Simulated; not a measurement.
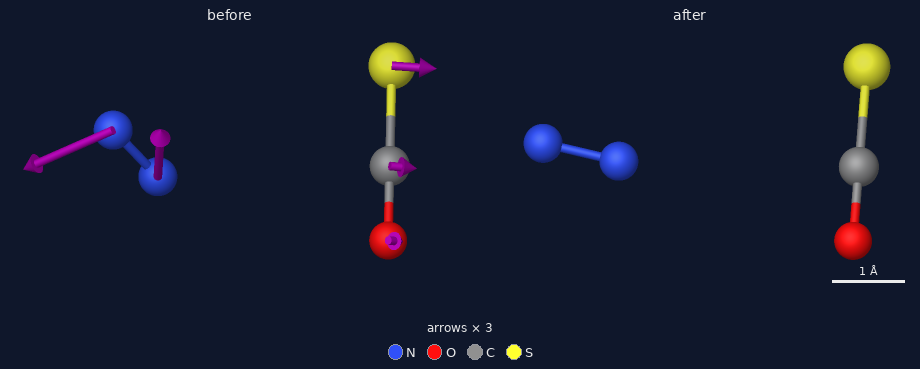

The structure of CN2SO before (left) and after (right) a relaxation, at one scale. The purple arrows give the displacements, magnified 3 times.

Style: ball-and-stick. Shown at a tilt.

All numbers below come from RKS PBE0-D4/def2-TZVP. Settings: force threshold 0.005 eV/Å; at most 200 steps.

What changed between the two?

Answer. Over 48 accepted moves (63 points after the start) the energy falls by 7.09 kJ/mol. The largest force component goes from 1.9 to 0.00053 eV/Å. The line search rejected the trial steps at points 2, 5, 7, 9, 16, 19, 23, 25 and more of the run, counted from 0. The forces were under the threshold at step 17 (counted from 0), but the run went on from there. The largest move after the best rigid fit is that of an N atom, 0.54 Å. By element the largest moves are N 0.54 Å, S 0.21 Å, C 0.14 Å, O 0.11 Å. Some distances before and after: N–N 1.112 → 1.089 Å, C–O 1.173 → 1.152 Å, C–S 1.575 → 1.558 Å.

Limits of the set-up: the start holds two separate molecules, 3.3 Å apart at their closest, whose relative position is a soft coordinate.

The PBE0-D4/def2-TZVP relaxation behind this (5 atoms in its input) took 78 s on 4 threads of Arm Neoverse V2. Command: `dft run in.yaml --threads 4 --pin off --events-out ev --progress --plain --max-ram 9574MiB`. The host was shared, and the program was a development build.
